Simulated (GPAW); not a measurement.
## Ir chain with a Sn atom bridging one bond: current against bias, fitted and tested on a withheld row

System: Ir chain with a Sn atom bridging one bond, 16 Ir and 1 Sn in the cell. Cell as run: a = 9.000, b = 9.000, c = 37.000 Å, angles 90.0, 90.0, 90.0°, 17 atoms. From the study “Ballistic transport through an Ir chain with a Sn atom bridging one bond, from relaxation to T(E)”.

Method: GPAW LCAO, PAW setups; relaxation of the junction within the symmetry of its start, lead ends held; GPAW LCAO, PAW setups; Landauer transmission from Green's functions with principal layers (ASE), zero bias (GPAW 26.7.0). Settings shared by all rows: DZP basis, PBE, grid spacing 0.2 Å, smearing width 0.1 eV, energies (-2, 2, 0.025) eV, broadening 0.0001 eV, 1×1×2 SCF mesh, 10 k-points along the leads, period 11.5 Å, temperature 300 K. The leads kept an estimated spacing and the cell its length, so the junction may be under some tension or compression. The geometry comes from the orbital basis, which tends to overbind, and kept the symmetry of the start, so a structure of lower symmetry may lie lower. The run had no spin polarisation, so a magnetic state, which chains and small molecules with open shells often have, wasn't tested. Spin-orbit coupling is left out, which matters for the heavy atoms here. The currents use the zero-bias T(E) throughout, which holds only while the bias is small against the distance to the nearest feature.

Current through one cell, from the zero-bias transmission. not self-consistent under bias; the bias window is split evenly.

The table, with one value held back:

```tsv
bias (V)	current (μA)
0.1	24.4
0.2	48.5
0.5	120.8
1	?
1.5	364.0
2	474.2
```

Q: Choose a law, fit it, and give the withheld current (bias = 1 V).

**Law.** With a transmission fixed at zero bias and a window split evenly, the current is odd in the bias: the first term is the conductance and the next ones follow the change of the transmission across the window. In symbols, I = c1 V + c3 V³ + c5 V⁵, with current in μA.

**Fit.** Least squares on 5 rows gives c1 = 241.307, c3 = 2.7248 and c5 = -0.94409.

```tsv
bias (V)	computed	fit	computed − fit
0.1	24.4	24.13	0.27
0.2	48.5	48.28	0.22
0.5	120.8	120.96	-0.16
1.5	364.0	363.99	0.01
2	474.2	474.20	0.00
```

In this fit the linear term is a conductance of 3.11 G₀ (G₀ = 77.48 μS).

**Prediction.** At bias = 1 V the law predicts 243.09 μA. The computed value is 241.2 μA, 1.89 below the prediction (0.8 % of it). The row lies between fitted rows, so this is an interpolation. The miss is 11 times the rms residual of the fit, 0.17.

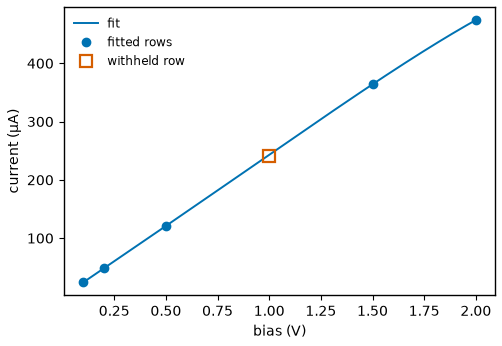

The rows, the fitted law and the withheld row.

The run (GPAW, transmission, PBE, LCAO, SnIr16, 17 atoms, k-mesh 1×1×2, basis dzp, transverse mesh 1×1) took 3.3 min on 1 thread of Intel Xeon Platinum 8559C (Emerald Rapids), shared host.

[Logs are printed without paths, hosts, clocks, repeated set-up lines and the standing remarks that a program may print on its own settings, such as how far it seeks lower states.]

[Hosts, paths, dates, database ids (printed as entryN), source tags and the programs' standing remarks are cut or masked in the printed files.]
